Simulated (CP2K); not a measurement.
# Si2H4F2 (SMILES F[SiH](F)[SiH3]) at GFN1-xTB

What is the vertical ionisation energy of Si2H4F2 at GFN1-xTB? 

The results are computed with CP2K 2026.2.

6 further runs of the same task are left out: 3 that didn't finish, 3 set aside as unsound or not needed. Runs told in other sessions of the task aren't counted.

## 1. Starting point

The species is Si2H4F2 (8 atoms), meant as a singlet with charge 0. As SMILES, `F[SiH](F)[SiH3]`. Geometry: relaxed at PBE0-D4/def2-TZVP.

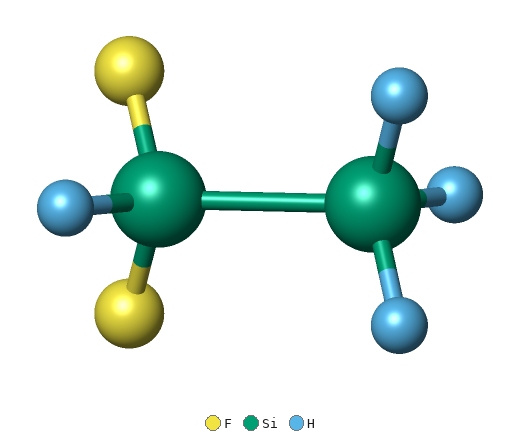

The structure, seen from a chosen angle (fluorine yellow, silicon teal, hydrogen blue).

## 2. The energy at GFN1-xTB

job.inp reads:

```
&GLOBAL
  PROJECT job
  RUN_TYPE ENERGY
  PRINT_LEVEL MEDIUM
&END GLOBAL

&FORCE_EVAL
  METHOD QS
  &DFT
    CHARGE 0
    MULTIPLICITY 1
    &QS
      METHOD XTB
      EPS_DEFAULT 1.0E-10
      &XTB
        GFN_TYPE 1
        CHECK_ATOMIC_CHARGES F
      &END XTB
    &END QS
    &POISSON
      PERIODIC NONE
      POISSON_SOLVER ANALYTIC
    &END POISSON
    &SCF
      SCF_GUESS ATOMIC
      EPS_SCF 1.0E-07
      MAX_SCF 80
      ADDED_MOS 4
      &DIAGONALIZATION
        ALGORITHM STANDARD
      &END DIAGONALIZATION
      &MIXING
        METHOD BROYDEN_MIXING
        ALPHA 0.2
        NBUFFER 8
      &END MIXING
    &END SCF
    &PRINT
      &MOMENTS
        PERIODIC F
        REFERENCE COM
        MAX_MOMENT 1
      &END MOMENTS
      &MO ON
        ENERGIES T
        OCCUPATION_NUMBERS T
        NDIGITS 6
        &EACH
          QS_SCF 0
        &END EACH
        ADD_LAST NUMERIC
      &END MO
      &HIRSHFELD OFF
      &END HIRSHFELD
    &END PRINT
  &END DFT
  &SUBSYS
    &CELL
      ABC [angstrom] 14.1 12.7 13.4
      PERIODIC NONE
    &END CELL
    &COORD
      SCALED T
      F    0.56562057   0.41918898   0.62719403
      Si   0.57199645   0.47634646   0.52155970
      F    0.61149291   0.39193701   0.44402239
      Si   0.42043617   0.53093701   0.47223881
      H    0.64428014   0.56054331   0.53035075
      H    0.38355674   0.60806299   0.54610448
      H    0.42696099   0.58231496   0.37280597
      H    0.35571986   0.43884252   0.46658209
    &END COORD
  &END SUBSYS
&END FORCE_EVAL
```

Command:

```
OMP_NUM_THREADS=1 cp2k.psmp job.inp > job.out
```

Standard output, shortened:

```text
CP2K| version string:                                       CP2K version 2026.2
[...]
 GLOBAL| Method name                                                        CP2K
[...]
 GLOBAL| Run type                                                         ENERGY
[...]
                             - Atoms:                                          8
[...]
                             - Spherical basis functions:                     34
[...]
 Number of electrons:                                                         26
[...]
     1 NoMix/Diag. 0.20E+00    0.0     0.57354066       -16.2009956321 -1.62E+01
[...]
    37 Broy./Diag. 0.20E+00    0.0     0.00000009       -16.3042897404 -2.48E-07
  *** SCF run converged in    37 steps ***
[...]
 TB_DIPOLE| Moment [Debye]         -0.56070905       1.59324975      -0.37222712
 TB_DIPOLE| Derivative [a.u.]       0.00000000       0.00000000       0.00000000
[...]
 ENERGY| Total FORCE_EVAL ( QS ) energy [hartree]            -16.304289740422085
[...]
```

It took 0.3 s on 1 thread of Arm Neoverse V2, shared host.

## 3. The doublet cation at the same level

mol.inp reads:

```
&FORCE_EVAL
   METHOD QS
   &DFT
      CHARGE 1
      MULTIPLICITY 2
      UNRESTRICTED_KOHN_SHAM T
      &QS
         METHOD XTB
         EPS_DEFAULT 1.0E-10
         &XTB
            GFN_TYPE 1
            CHECK_ATOMIC_CHARGES F
         &END
      &END
      &POISSON
         PERIODIC NONE
         POISSON_SOLVER ANALYTIC
      &END
      &SCF
         SCF_GUESS ATOMIC
         EPS_SCF 1.0E-07
         MAX_SCF 40
         &OT ON
            MINIMIZER CG
            PRECONDITIONER FULL_SINGLE_INVERSE
         &END
         &OUTER_SCF
            EPS_SCF 1.0E-07
            MAX_SCF 10
         &END
      &END
      &PRINT
         &MOMENTS
            PERIODIC F
            REFERENCE COM
            MAX_MOMENT 1
         &END
         &MO_CUBES
            NLUMO 3
            NHOMO -1
            WRITE_CUBE F
         &END
         &HIRSHFELD OFF
         &END
      &END
   &END
   &SUBSYS
      &CELL
         ABC [angstrom] 14.1 12.7 13.4
         PERIODIC NONE
      &END
      &COORD
         SCALED T
         F    0.56562057   0.41918898   0.62719403
         Si   0.57199645   0.47634646   0.52155970
         F    0.61149291   0.39193701   0.44402239
         Si   0.42043617   0.53093701   0.47223881
         H    0.64428014   0.56054331   0.53035075
         H    0.38355674   0.60806299   0.54610448
         H    0.42696099   0.58231496   0.37280597
         H    0.35571986   0.43884252   0.46658209
      &END
   &END
&END

&GLOBAL
   PROJECT_NAME mol
   RUN_TYPE ENERGY
   PRINT_LEVEL MEDIUM
&END
```

Command:

```
OMP_NUM_THREADS=1 cp2k.psmp mol.inp > mol.out
```

Standard output, shortened:

```text
CP2K| version string:                                       CP2K version 2026.2
[...]
 GLOBAL| Method name                                                        CP2K
[...]
 GLOBAL| Run type                                                         ENERGY
[...]
                             - Atoms:                                          8
[...]
                             - Spherical basis functions:                     34
[...]
 Number of electrons:                                                         13
[...]
     1 OT CG       0.80E-01    0.0     0.08006220       -15.5827267911 -1.56E+01
[...]
    23 OT CG       0.17E+00    0.0     0.00000005       -15.7885586654 -8.19E-13
  *** SCF run converged in    23 steps ***
[...]
 TB_DIPOLE| Moment [Debye]         -2.39128544       4.18987620      -1.22069144
 TB_DIPOLE| Derivative [a.u.]       0.00000000       0.00000000       0.00000000
[...]
 ENERGY| Total FORCE_EVAL ( QS ) energy [hartree]            -15.788558665350179
[...]
```

It took 0.64 s on 1 thread of Arm Neoverse V2, shared host.

## 4. What came out

At GFN1-xTB:

| quantity | value |
| --- | --- |
| singlet Si2H4F2: total energy | -16.30429 Eh |
| singlet Si2H4F2: dipole moment (from atomic charges alone) | 1.73 D |
| singlet Si2H4F2: HOMO energy | -11.41 eV |
| singlet Si2H4F2: LUMO energy | -6.88 eV |
| singlet Si2H4F2: HOMO–LUMO gap | 4.53 eV |
| singlet Si2H4F2: dispersion energy | -5.71 kJ/mol |
| doublet cation: total energy | -15.78856 Eh |
| doublet cation: HOMO energy (highest over α and β) | -16.70 eV |
| doublet cation: dispersion energy | -5.71 kJ/mol |
| vertical ionisation energy (to the doublet cation) | 14.034 eV |

In words: Removing an electron at fixed nuclei costs 14.03 eV (324 kcal/mol). No empirical shift is applied, and without it xTB methods put this difference several eV too high. The dipole (singlet Si2H4F2) comes from point charges on the atoms alone, without atomic dipoles, so it is partial.
